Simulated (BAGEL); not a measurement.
# Si2H6O2 (SMILES O[SiH2][SiH2]O) at HF/3-21G (density fitting with qzvpp-jkfit)

Aim: the vertical singlet–triplet gap of Si2H6O2 at HF/3-21G (density fitting with qzvpp-jkfit), from 2 runs. 

Program for the calculation: BAGEL 1.2.2.

1 further run of the same task is left out (set aside as unsound or not needed).

### 1 The structure to begin with

Si2H6O2: 10 atoms, total charge 0, spin state singlet. SMILES: `O[SiH2][SiH2]O`. Geometry: relaxed at PBE0-D4/def2-TZVP. This is one conformer, not always the lowest.

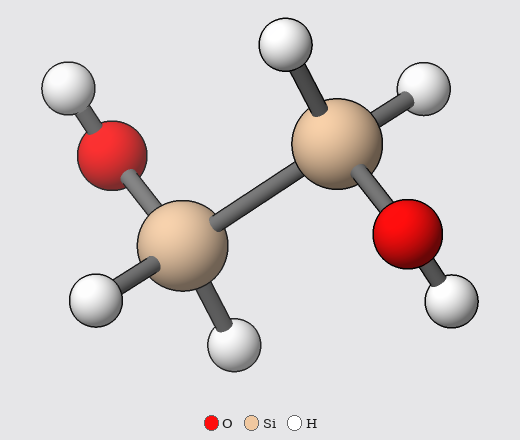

Viewed from a chosen angle; oxygen red, silicon light orange, hydrogen white.

### 2 The energy at HF/3-21G (density fitting with qzvpp-jkfit)

The input, input.json:

```json
{ "bagel" : [

{
  "title" : "molecule",
  "basis" : "3-21g",
  "df_basis" : "qzvpp-jkfit",
  "angstrom" : "true",
  "geometry" : [
    { "atom" : "O", "xyz" : [      -1.023300,       1.887700,       1.029000 ] },
    { "atom" : "Si", "xyz" : [       0.114300,       0.686000,       0.959700 ] },
    { "atom" : "Si", "xyz" : [      -0.148600,      -0.673600,      -0.947700 ] },
    { "atom" : "O", "xyz" : [       0.987200,      -1.877000,      -1.014900 ] },
    { "atom" : "H", "xyz" : [      -1.013300,       2.545500,       0.332800 ] },
    { "atom" : "H", "xyz" : [      -0.079100,      -0.112900,       2.199100 ] },
    { "atom" : "H", "xyz" : [       1.498300,       1.246700,       0.986300 ] },
    { "atom" : "H", "xyz" : [      -1.533500,      -1.232000,      -0.975500 ] },
    { "atom" : "H", "xyz" : [       0.047500,       0.124300,      -2.187300 ] },
    { "atom" : "H", "xyz" : [       0.975700,      -2.534100,      -0.318000 ] }
  ]
},

{
  "title" : "hf"
},

{
  "title" : "print",
  "file" : "orbitals.molden",
  "orbitals" : "true"
}

]}
```

Started as:

```
BAGEL_NUM_THREADS=1 BAGEL input.json > input.out
```

Standard output:

```text
* using 1 threads per process

  ===============================================================
  ===============================================================

  *** Geometry ***

  { "atom" : "O", "xyz" : [     -1.933757,      3.567236,      1.944528 ] },
  { "atom" : "Si", "xyz" : [      0.215996,      1.296352,      1.813570 ] },
  { "atom" : "Si", "xyz" : [     -0.280813,     -1.272920,     -1.790893 ] },
  { "atom" : "O", "xyz" : [      1.865538,     -3.547016,     -1.917883 ] },
  { "atom" : "H", "xyz" : [     -1.914859,      4.810298,      0.628901 ] },
  { "atom" : "H", "xyz" : [     -0.149477,     -0.213350,      4.155697 ] },
  { "atom" : "H", "xyz" : [      2.831377,      2.355922,      1.863837 ] },
  { "atom" : "H", "xyz" : [     -2.897895,     -2.328143,     -1.843428 ] },
  { "atom" : "H", "xyz" : [      0.089762,      0.234893,     -4.133398 ] },
  { "atom" : "H", "xyz" : [      1.843806,     -4.788755,     -0.600933 ] },

  Number of auxiliary basis functions:      518

  Since a DF basis is specified, we compute 2- and 3-index integrals:
    o Being stored without compression. Storage requirement is 0.013 GB

  Number of basis functions:       56
  Number of electrons      :       50

    * METHOD: MOLECULE                             0.21

  *** RHF ***

  === Nuclear Repulsion ===
   221.9017398040

      * DIIS with orbital gradients will be used.

  === RHF iteration (3-21g) ===
      0       -727.02078204          0.02830765           0.05
      1       -727.15175653          0.01703698           0.05
      2       -727.21304328          0.00126734           0.04
      3       -727.21376707          0.00014876           0.04
      4       -727.21378297          0.00003607           0.04
      5       -727.21378390          0.00000771           0.04
      6       -727.21378394          0.00000148           0.05
      7       -727.21378394          0.00000042           0.05
      8       -727.21378394          0.00000018           0.05
      9       -727.21378394          0.00000005           0.05
     10       -727.21378394          0.00000001           0.05
    * SCF iteration converged.

    * Permanent dipole moment:
           (    0.000663,    -0.000983,     0.000336) a.u.

    * METHOD: HF                                   0.62

    * METHOD: PRINT                                0.01

  ===============================================================
```

Run time: 0.97 s. Hardware: 1 thread of Arm Neoverse V1, shared host; peak memory 0.094 GiB.

### 3 The triplet

The input, input.json:

```json
{ "bagel": [

{
  "title": "molecule",
  "basis": "3-21g",
  "df_basis": "qzvpp-jkfit",
  "angstrom": true,
  "geometry": [
    { "atom": "O", "xyz": [      -1.023300,       1.887700,       1.029000 ] },
    { "atom": "Si", "xyz": [       0.114300,       0.686000,       0.959700 ] },
    { "atom": "Si", "xyz": [      -0.148600,      -0.673600,      -0.947700 ] },
    { "atom": "O", "xyz": [       0.987200,      -1.877000,      -1.014900 ] },
    { "atom": "H", "xyz": [      -1.013300,       2.545500,       0.332800 ] },
    { "atom": "H", "xyz": [      -0.079100,      -0.112900,       2.199100 ] },
    { "atom": "H", "xyz": [       1.498300,       1.246700,       0.986300 ] },
    { "atom": "H", "xyz": [      -1.533500,      -1.232000,      -0.975500 ] },
    { "atom": "H", "xyz": [       0.047500,       0.124300,      -2.187300 ] },
    { "atom": "H", "xyz": [       0.975700,      -2.534100,      -0.318000 ] }
  ]
},

{ "title": "uhf", "nopen": 2 },

{ "title": "print", "file": "orbitals.molden", "orbitals": true }

]}
```

Started as:

```
BAGEL_NUM_THREADS=1 BAGEL input.json > input.out
```

Standard output:

```text
* using 1 threads per process

  ===============================================================
  ===============================================================

  *** Geometry ***

  { "atom" : "O", "xyz" : [     -1.933757,      3.567236,      1.944528 ] },
  { "atom" : "Si", "xyz" : [      0.215996,      1.296352,      1.813570 ] },
  { "atom" : "Si", "xyz" : [     -0.280813,     -1.272920,     -1.790893 ] },
  { "atom" : "O", "xyz" : [      1.865538,     -3.547016,     -1.917883 ] },
  { "atom" : "H", "xyz" : [     -1.914859,      4.810298,      0.628901 ] },
  { "atom" : "H", "xyz" : [     -0.149477,     -0.213350,      4.155697 ] },
  { "atom" : "H", "xyz" : [      2.831377,      2.355922,      1.863837 ] },
  { "atom" : "H", "xyz" : [     -2.897895,     -2.328143,     -1.843428 ] },
  { "atom" : "H", "xyz" : [      0.089762,      0.234893,     -4.133398 ] },
  { "atom" : "H", "xyz" : [      1.843806,     -4.788755,     -0.600933 ] },

  Number of auxiliary basis functions:      518

  Since a DF basis is specified, we compute 2- and 3-index integrals:
    o Being stored without compression. Storage requirement is 0.013 GB

  Number of basis functions:       56
  Number of electrons      :       50

    * METHOD: MOLECULE                             0.21

  *** Open-shell HF ***

  === Nuclear Repulsion ===
   221.9017398040

      * DIIS with orbital gradients will be used.

  === UHF iteration (3-21g) ===
      0       -726.74856376          0.05728410           0.10
      1       -726.87945949          0.04340055           0.09
      2       -726.93953597          0.03127813           0.10
      3       -726.99364475          0.00125994           0.09
      4       -726.99459821          0.00057066           0.09
      5       -726.99491325          0.00029835           0.10
      6       -726.99502227          0.00016673           0.09
      7       -726.99505805          0.00009101           0.09
      8       -726.99506951          0.00003029           0.09
      9       -726.99507036          0.00001820           0.09
     10       -726.99507082          0.00000960           0.09
     11       -726.99507095          0.00000479           0.09
     12       -726.99507101          0.00000273           0.09
     13       -726.99507104          0.00000173           0.09
     14       -726.99507105          0.00000095           0.09
     15       -726.99507105          0.00000042           0.09
     16       -726.99507105          0.00000026           0.09
     17       -726.99507105          0.00000013           0.09
     18       -726.99507105          0.00000006           0.09
     19       -726.99507105          0.00000003           0.10
     20       -726.99507105          0.00000002           0.09
     21       -726.99507105          0.00000001           0.09
     22       -726.99507105          0.00000001           0.09
    * SCF iteration converged.

    * S^2 (UHF) is 2.0171

    * Permanent dipole moment:
           (    0.001130,    -0.000311,    -0.000103) a.u.

    * METHOD: UHF                                  2.24

    * METHOD: PRINT                                0.01

  ===============================================================
```

Wall time 2.6 s (1 thread of Arm Neoverse V1, shared host); peak memory 0.094 GiB.

### 4 What came out

Level: HF/3-21G (density fitting with qzvpp-jkfit).

| quantity | value |
| --- | --- |
| singlet: total energy | -727.21378 Eh |
| singlet: dipole moment | 0.00 D |
| singlet: HOMO energy | -10.24 eV |
| singlet: LUMO energy | 2.72 eV |
| singlet: HOMO–LUMO gap | 12.95 eV |
| triplet: total energy | -726.99507 Eh |
| triplet: dipole moment | 0.00 D |
| triplet: ⟨S²⟩ | 2.017 |
| vertical energy of the triplet above the singlet | 5.951 eV |

In words: At this shape the triplet lies 5.95 eV (574 kJ/mol) above the singlet.
